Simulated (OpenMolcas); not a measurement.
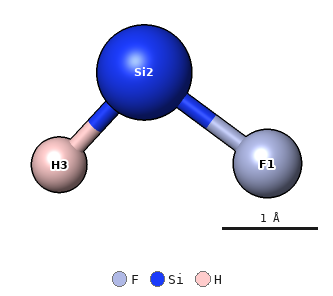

**Figure 1.** The structure as given in the input (ball-and-stick view, seen at a tilt; atoms are numbered from 1 in the order of the input).

## Excited-state calculation, with input and output: SiHF (part 1 of 3)

System: SiHF.
Method: CASPT2/ANO-RCC-VDZP, DKH2 (OpenMolcas 26.06).

A bond length was changed on purpose from its optimised value.

### Output
```
--- Start Module: gateway ---

                                              &GATEWAY

                       available to each process: 1.9 GB of memory, 1 thread

++    Symmetry information:
      ---------------------

                    Character Table for C1

                             E
                    a        1  x, y, xy, Rz, z, xz, Ry, yz, Rx, I
--

++    Basis set information:
      ----------------------

      Basis set label: F.ANO-RCC...3S2P1D.

      Electronic valence basis set:
      ------------------
      Associated Effective Charge   9.000000 au
      Associated Actual Charge      9.000000 au
      Nuclear Model: Point charge

      Shell  nPrim  nBasis  Cartesian Spherical Contaminant
         s      14       3        X
         p       9       2        X
         d       4       1                 X

      Basis set label: SI.ANO-RCC...4S3P1D.

      Electronic valence basis set:
      ------------------
      Associated Effective Charge  14.000000 au
      Associated Actual Charge     14.000000 au
      Nuclear Model: Point charge

      Shell  nPrim  nBasis  Cartesian Spherical Contaminant
         s      17       4        X
         p      12       3        X
         d       5       1                 X

      Basis set label: H.ANO-RCC...2S1P.

      Electronic valence basis set:
      ------------------
      Associated Effective Charge   1.000000 au
      Associated Actual Charge      1.000000 au
      Nuclear Model: Point charge

      Shell  nPrim  nBasis  Cartesian Spherical Contaminant
         s       8       2        X
         p       4       1        X
--

++    Molecular structure info:
      -------------------------

                    ************************************************
                    **** Cartesian Coordinates / bohr, angstrom ****
                    ************************************************

     Center  Label                x              y              z                     x              y              z
        1      F1              -1.926844      -0.208618      -1.092547             -1.019642      -0.110396      -0.578151
        2      SI2              0.486336       0.934666       0.374069              0.257358       0.494604       0.197949
        3      H3               1.686392      -1.357957       0.784803              0.892400      -0.718600       0.415300

                    ***************************************
                    *    InterNuclear Distances / bohr    *
                    ***************************************

               1 F1            2 SI2           3 H3
    1 F1       0.000000
    2 SI2      3.046556        0.000000
    3 H3       4.230945        2.620106        0.000000

                    *******************************************
                    *    InterNuclear Distances / angstrom    *
                    *******************************************

               1 F1            2 SI2           3 H3
    1 F1       0.000000
    2 SI2      1.612168        0.000000
    3 H3       2.238920        1.386501        0.000000
--

            Nuclear Potential Energy             48.82865894 au

--- Stop Module: gateway /rc=_RC_ALL_IS_WELL_ ---

--- Start Module: seward ---

                                              &SEWARD

                       available to each process: 1.9 GB of memory, 1 thread

               SEWARD will generate:
                  Multipole Moment integrals up to order  2
                  Kinetic Energy integrals
                  Nuclear Attraction integrals (point charge)
                  One-Electron Hamiltonian integrals
                  Velocity integrals
                  Relativistic Douglas-Kroll-Hess integrals:
                    - Parametrization         : EXP
                    - DKH order of Hamiltonian: 2
                    - DKH order of Properties : 0
                         - multipole moment operators
                         - electric potential operators
                         - contact operators
                  Orbital angular momentum around ( -0.4439   0.4338  -0.1980 )
                  Velocity quadrupole around ( -0.4439   0.4338  -0.1980 )
                  Atomic mean-field integrals
                  Two-Electron Repulsion integrals

                   Integrals are discarded if absolute value <: 1.00E-14
                   Integral cutoff threshold is set to       <: 1.00E-16

            Nuclear Potential Energy             48.82865894 au

      Basis set specifications :
      Symmetry species         a
      Basis functions           37

--- Stop Module: seward /rc=_RC_ALL_IS_WELL_ ---
--- Module seward spent 1 second ---

--- Start Module: rasscf ---

                                              &RASSCF

                       available to each process: 1.9 GB of memory, 1 thread

      Header of the ONEINT file:
      --------------------------

      OrdInt status: non-squared

      Cartesian coordinates in angstrom:
      -----------------------------------------------------
      No.  Label        X            Y            Z
      -----------------------------------------------------
       1   F1        -1.01964200  -0.11039600  -0.57815100
       2   SI2        0.25735800   0.49460400   0.19794900
       3   H3         0.89240000  -0.71860000   0.41530000
      -----------------------------------------------------
      Nuclear repulsion energy =   48.82865894

++    Wave function specifications:
      -----------------------------

      Number of closed shell electrons          12
      Number of electrons in active shells      12
      Max number of holes in RAS1 space          0
      Max nr of electrons in RAS3 space          0
      Number of inactive orbitals                6
      Number of active orbitals                  9
      Number of secondary orbitals              22
      Spin quantum number                      0.0
      State symmetry                             1
--

++    Orbital specifications:
      -----------------------

      Symmetry species                           1
                                                 a
      Frozen orbitals                            0
      Inactive orbitals                          6
      Active orbitals                            9
      RAS1 orbitals                              0
      RAS2 orbitals                              9
      RAS3 orbitals                              0
      Secondary orbitals                        22
      Deleted orbitals                           0
      Number of basis functions                 37
--

++    CI expansion specifications:
      ----------------------------

      Number of CSFs                          2520
      Number of spin combinations             3570
      Number of determinants                  7056
      Number of root(s) required                 4
      Root chosen for geometry opt.              4
      CI roots used                              1     2     3     4
      weights                                0.250 0.250 0.250 0.250
      highest root included in the CI            4
      max. size of the explicit Hamiltonian    200
--

++    Optimization specifications:
      ----------------------------

      RASSCF algorithm: Conventional
      Maximum number of macro iterations       200
      Maximum number of SX iterations          100
      Threshold for RASSCF energy            1.000E-08
      Threshold for max MO rotation          1.000E-01
      Threshold for max BLB element          1.000E-04
      Level shift parameter                  5.000E-01
      Make Quasi-Newton update
--

      The MO-coefficients are taken from the file:
      step2.RasOrb
      Title: RASSCF average (pseudo-natural) orbitals

      Total molecular charge    0.00

      ************************************************************************************************************************
      *                                            Wave function control section                                             *
      ************************************************************************************************************************

                                         RASSCF iterations: Energy and convergence statistics
                                         ----------------------------------------------------

          iter iter root      energy       change     param      element    value   shift minimum  type update hh:mm:ss
 Nr of preliminary CI iterations:   6
        1   1   10    0  -389.56137277    0.00E+00  -1.41E-02    8  31 1 -1.99E-02*  0.17   0.00    SX    NO    0:00:00
        2   1    9    0  -389.56272487   -1.35E-03* -7.20E-03   12  16 1 -5.17E-03*  0.17   0.00    SX    NO    0:00:00
        3   1    8    0  -389.56289601   -1.71E-04*  3.57E-03   12  16 1 -2.54E-03*  0.17   0.00    SX    NO    0:00:00
        4   5    8    0  -389.56295420   -5.82E-05* -3.70E-03   12  16 1 -1.40E-03*  0.17   0.00    SX    NO    0:00:00
        5   5    8    0  -389.56296755   -1.33E-05* -3.34E-03   12  16 1 -7.24E-04*  0.17   1.91    LS   YES    0:00:00
        6   5    7    0  -389.56297158   -4.03E-06* -8.62E-04   11  18 1  3.27E-04*  0.17   1.03    QN   YES    0:00:00
        7   5    6    0  -389.56297209   -5.12E-07* -5.27E-04   11  18 1  1.21E-04*  0.17   1.61    LS   YES    0:00:00
        8   6    6    0  -389.56297218   -8.83E-08* -4.07E-04    9  36 1 -5.29E-05   0.17   1.01    QN   YES    0:00:00
        9   3    6    0  -389.56297223   -4.79E-08* -3.17E-04   12  17 1  2.29E-05   0.17   1.61    QN   YES    0:00:00
       10   4    4    0  -389.56297224   -1.18E-08* -4.55E-05    9  26 1 -6.74E-06   0.17   1.10    QN   YES    0:00:00
       11   1    4    0  -389.56297224   -6.01E-10  -1.99E-05    8  17 1  2.56E-06   0.17   1.08    QN   YES    0:00:00
      Convergence after 11 iterations
       12   1    4    0  -389.56297224   -1.04E-10  -1.99E-05    8  26 1 -6.63E-07   0.17   1.08    QN   YES    0:00:00

      ************************************************************************************************************************
                                                      Wave function printout:
                       occupation of active orbitals, and spin coupling of open shells (u,d: Spin up or down)
      ************************************************************************************************************************

      Note: transformation to natural orbitals
      has been made, which may change the order of the CSFs.

      printout of CI-coefficients larger than  0.05 for root  1
      energy=    -389.741851
      conf/sym  111111111     Coeff  Weight
             1  222222000  -0.97434 0.94933
             4  222220200   0.10427 0.01087
           164  22u2u20dd   0.05290 0.00280
           202  2u222d200   0.05797 0.00336

      printout of CI-coefficients larger than  0.05 for root  2
      energy=    -389.608983
      conf/sym  111111111     Coeff  Weight
             2  22222ud00   0.98200 0.96432

      printout of CI-coefficients larger than  0.05 for root  3
      energy=    -389.479409
      conf/sym  111111111     Coeff  Weight
             1  222222000  -0.09156 0.00838
             4  222220200  -0.96362 0.92857
             6  222202200   0.07523 0.00566
            51  222u22d00  -0.07869 0.00619
           136  22u2ud2d0   0.05120 0.00262
           152  22u2du20d  -0.05065 0.00257
           170  22u2u02dd   0.05038 0.00254
           203  2u22d2200  -0.09989 0.00998
           551  220222200   0.05212 0.00272
           553  22022u2d0   0.05623 0.00316
           701  202222200   0.07566 0.00572

      printout of CI-coefficients larger than  0.05 for root  4
      energy=    -389.421645
      conf/sym  111111111     Coeff  Weight
             3  2222u2d00  -0.96860 0.93819
            11  222202ud0  -0.06079 0.00370
            25  222202u0d  -0.06079 0.00370
            52  222u2d200   0.06601 0.00436
            53  222ud2200   0.07361 0.00542
           133  22u2u2dd0   0.07186 0.00516
           223  2u22d2u0d  -0.06089 0.00371

      Natural orbitals and occupation numbers for root  1
      sym 1:   1.999597   1.998704   1.982159   1.990400   1.978619   1.956519   0.048953   0.024846   0.020203

      Natural orbitals and occupation numbers for root  2
      sym 1:   1.999487   1.997647   1.973482   1.993937   1.977776   1.005502   1.005599   0.025980   0.020589

      Natural orbitals and occupation numbers for root  3
      sym 1:   1.999325   1.981085   1.963468   1.995646   1.948001   0.098014   1.971832   0.024729   0.017900

      Natural orbitals and occupation numbers for root  4
      sym 1:   1.998792   1.966329   1.984384   1.991432   1.016085   1.995111   1.008051   0.022681   0.017134

      ************************************************************************************************************************
      *                                                    Final results                                                     *
      ************************************************************************************************************************

++    Final optimization conditions:
      ------------------------------

      Average CI energy                            -389.56297224
      RASSCF energy for state  4                   -389.42164533
      Super-CI energy                                -0.00000000
      RASSCF energy change                            0.00000000
      Max change in MO coefficients               3.200E-05
      Max non-diagonal density matrix element    -1.991E-05
      Maximum BLB matrix element                 -6.634E-07
      (orbital pair   8,  26 in symmetry   1)
      Norm of electronic gradient            1.457E-01
--

      Final state energy(ies):
      ------------------------

::    RASSCF root number  1 Total energy:   -389.74185118
::    RASSCF root number  2 Total energy:   -389.60898297
::    RASSCF root number  3 Total energy:   -389.47940947
::    RASSCF root number  4 Total energy:   -389.42164533
      Von Neumann Entropy (Root   1) =  0.34393

      Mulliken population analysis for root number:  1
      -----------------------------------------------

++    Molecular charges:
      ------------------

      Mulliken charges per centre
      ---------------------------

                F1      SI2     H3
      Total    9.3863 13.4369  1.1768

      N-E     -0.3863  0.5631 -0.1768

      Total electronic charge=   24.000000

      Total            charge=   -0.000000
--

      Expectation values of various properties for root number:  1
      -----------------------------------------------------------

++    Molecular properties:
      ---------------------
```

Time and hardware: the OpenMolcas run behind this (3 atoms in its input) took 16 s (wall time) on one thread of Intel Xeon Platinum 8375C (Ice Lake). The command was `pymolcas step11.input > step11.log`. The host was shared, so the time is rough.
